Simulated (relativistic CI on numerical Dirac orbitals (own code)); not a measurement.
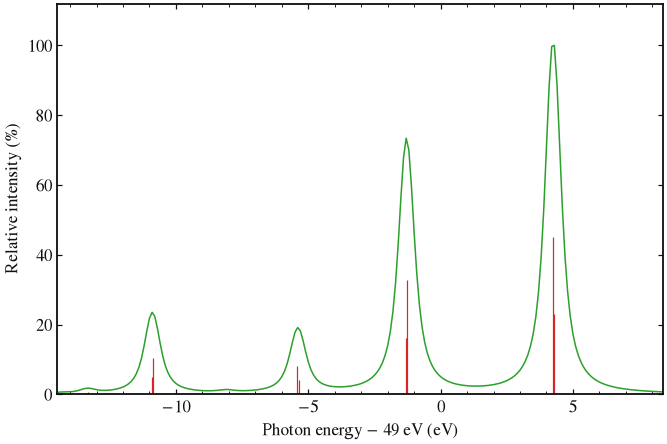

O₂,₃ X-ray absorption of Ta⁵⁺ (tantalum, Z = 73), [Xe] 4f¹⁴, in a field of D3d symmetry with 10Dq = 47,300, Dσ = −350, Dτ = 100 cm⁻¹. Sticks are the strongest transitions, on a scale of their own. Multiplet model: relativistic Dirac–Coulomb–Breit theory, one configuration a step, Slater integrals scaled by 0.7, 10 K, Voigt broadening (Lorentzian 0.6 eV, Gaussian 0.3 eV full widths), computed with a radial Dirac CI code.

What does the spectrum show?

The main maxima lie at 38.1 eV (24), 43.6 eV (19), 47.7 eV (73) and 53.3 eV (100), heights in % of the largest; the centroid is at 48.8 eV. The ground state has S = 0.00.

Note: free-ion energies, so absolute edge positions are off by a few eV from solids; core and valence shell share one n, so the strongest features autoionise and are far broader and can lie several eV off in experiment.
